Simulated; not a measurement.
C2H11NSi3

| atom | x (Å) | y (Å) | z (Å) |
| --- | --- | --- | --- |
| N | 0.9001 | -2.2790 | -0.2915 |
| Si | 1.8365 | -0.7963 | -0.4201 |
| Si | 0.4629 | 0.9505 | -1.1861 |
| C | -0.9785 | 1.3275 | -0.0454 |
| C | -0.8290 | 1.1772 | 1.4956 |
| Si | -2.0602 | -0.0101 | 0.7309 |
| H | 1.3752 | -3.0948 | 0.1016 |
| H | 0.3789 | -2.5629 | -1.1233 |
| H | 2.3596 | -0.5023 | 0.9598 |
| H | 3.0580 | -0.8381 | -1.3161 |
| H | -0.0394 | 0.6255 | -2.5696 |
| H | 1.3678 | 2.1502 | -1.3377 |
| H | -1.5497 | 2.2157 | -0.3547 |
| H | -1.1926 | 2.0112 | 2.1077 |
| H | 0.1232 | 0.7718 | 1.8598 |
| H | -3.5146 | 0.3007 | 0.8708 |
| H | -1.7171 | -1.4474 | 0.5583 |

Method: RKS PBE-D4/6-31G*.

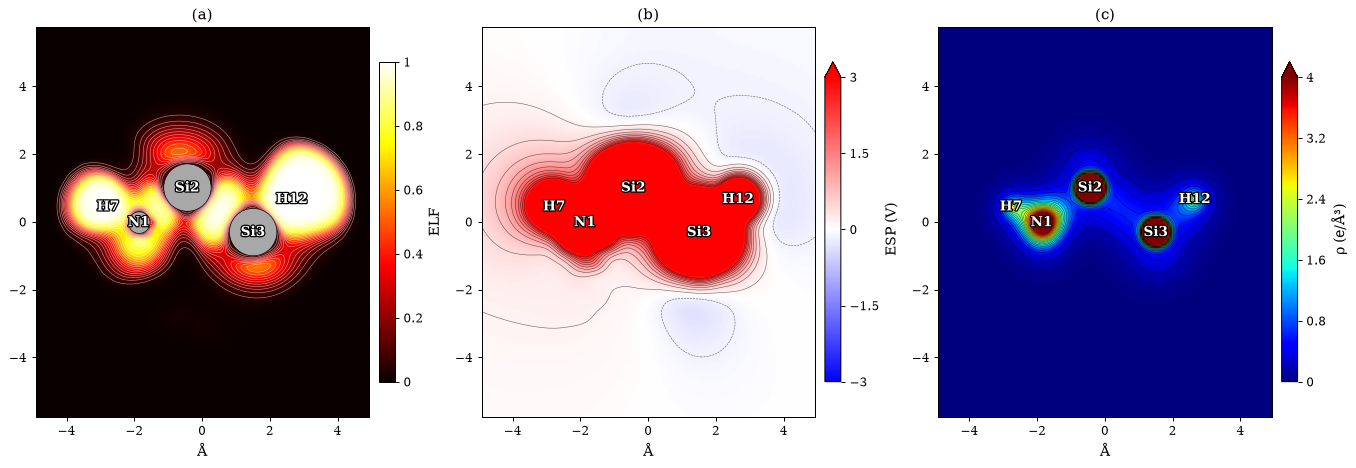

Figure 1. (a) electron localisation function; (b) molecular electrostatic potential; (c) total electron density on the plane of atoms Si2, N1 and H7. Grey discs cover the atomic cores in the ELF map.

Describe what can be read from this map.

Answer.
- The plane passes through N, Si and H nuclei.
- Si–N (1.76 Å): ρ is about 1 e/Å³ halfway; the ELF peaks at about 0.90 between the atoms: a shared but strongly polarised pair.
- Si–Si (2.35 Å): ρ is about 0.63 e/Å³ halfway; the ELF peaks at about 1 between the atoms (a shared electron pair).
- N–H (1.02 Å): the density is about 2.7 e/Å³ at the midpoint; the ELF climbs to about 1 towards the hydrogen, as it does in any bond to H: an ordinary covalent bond to hydrogen.
- Si–H (1.51 Å): ρ at the midpoint is about 0.75 e/Å³; the ELF climbs to about 1 towards the hydrogen.
- In this plane, outside the dense part of the molecule, the potential is most negative (−0.3 V) near H11, which lies off the plane.

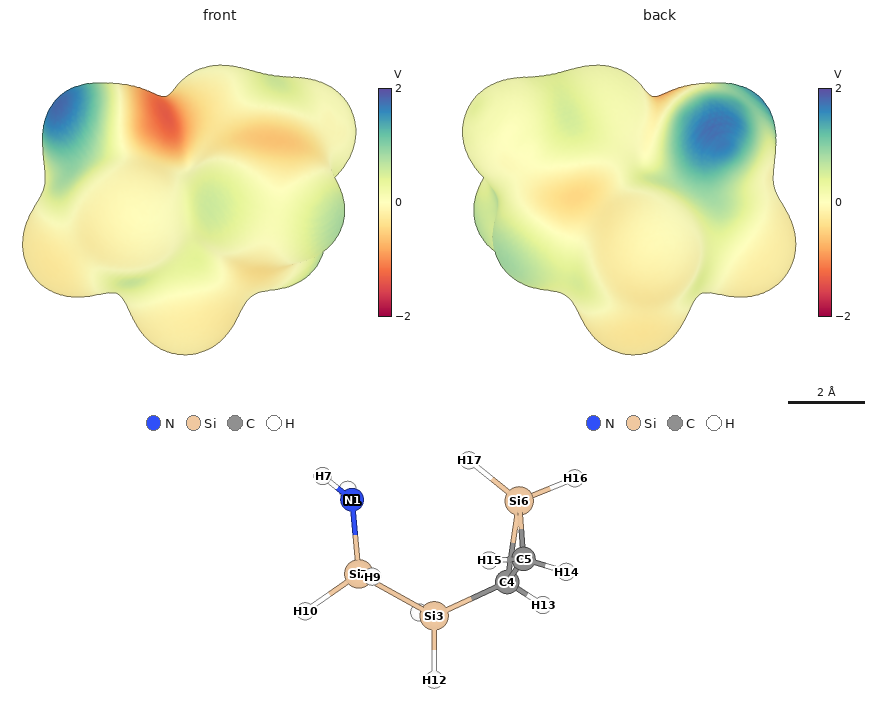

Figure 2. The molecular electrostatic potential painted on the density surface at 0.002 e/bohr³, seen from the front and from behind; the colour scale runs from red (negative) to blue (positive). The bare structure is drawn below in the same view.

Describe the electrostatic potential map.

Answer. The most negative region (about −1.2 V) lies over N1, the most positive (about +1.7 V) over H7 and H8. N1 is a likely acceptor of a hydrogen bond.

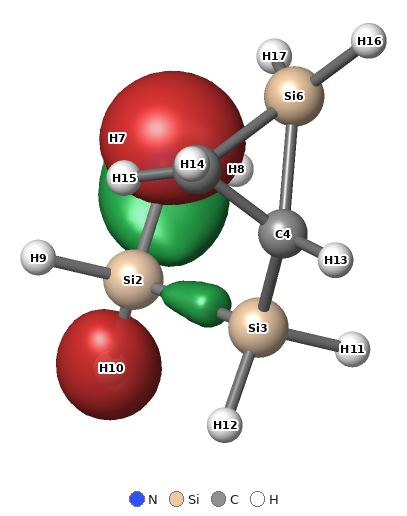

Figure 3. The HOMO−1 at ±0.15 Å⁻³ᐟ² (green and red are the two phases), seen at an oblique angle.

What is the character of this orbital?

Answer. By Hirshfeld shares it lies mainly on N1 (about 60 %), Si2 (about 15 %) and H10 (about 10 %). Its energy is −5.67 eV.

Time and hardware: the PBE-D4/6-31G* relaxation behind this (17 atoms in its input) needed 2.5 min on 2 threads of Arm Neoverse N1. The command was `dft run input.yaml --threads 2 --pin off --max-ram 3072MiB --backend cpu --events-out ev --progress --plain --runs-dir out`. The host was shared with other jobs. The program was a development build.
